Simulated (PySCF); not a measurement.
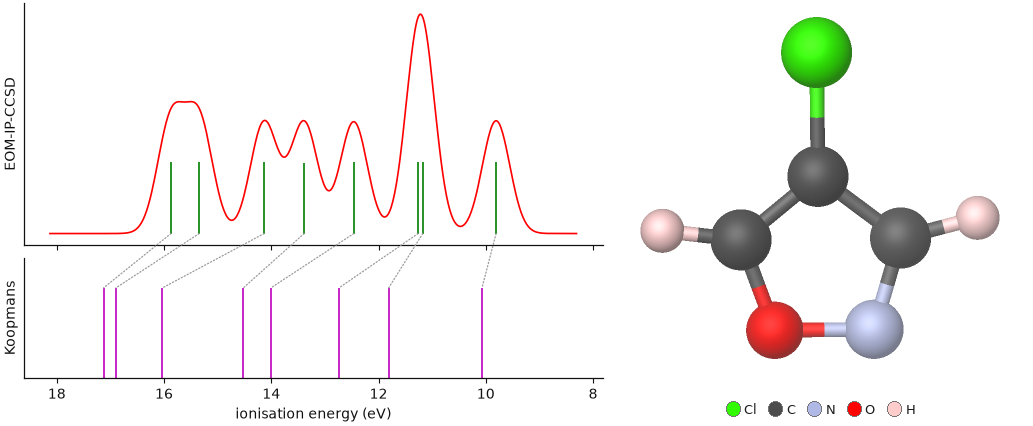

Valence photoelectron lines of C₃H₂ClNO, SMILES Clc1cnoc1: vertical EOM-IP-CCSD/aug-cc-pVDZ (frozen core, PySCF, at a PBE0-D3(BJ)/def2-SVP geometry (no frequency check); 8 lines, one for each of the 8 highest orbitals, so a line of a deeper orbital can be missing among them) above, Hartree-Fock orbital energies with the sign turned below, non-relativistic; dotted lines join each line to its leading orbital. Stick heights are one-hole weights (summed over degenerate lines), not cross-sections; Gaussian width 0.60 eV.

### Do correlation and relaxation change the order of the lines?

Not among these holes, which come in the order of the orbitals, HOMO, HOMO−1, HOMO−2, HOMO−3, HOMO−4, HOMO−5, HOMO−6, HOMO−7. Some lines lie within 0.1 eV of each other, so their order isn't settled.

### List the lines.

```csv
hole,EOM-IP-CCSD (eV),Koopmans (eV),one-hole weight
HOMO,9.81,10.07,0.96
HOMO-1,11.18,11.81,0.95
HOMO-2,11.26,12.74,0.94
HOMO-3,12.46,14.01,0.95
HOMO-4,13.39,14.52,0.94
HOMO-5,14.13,16.03,0.95
HOMO-6,15.34,16.90,0.95
HOMO-7,15.87,17.13,0.95
```

Known limits of this run: small basis, so the lines can lie some tenths of an eV too low.

Run time: the PySCF run behind this (8 atoms in its input) took 4.3 min of wall time on one thread (processor not recorded).
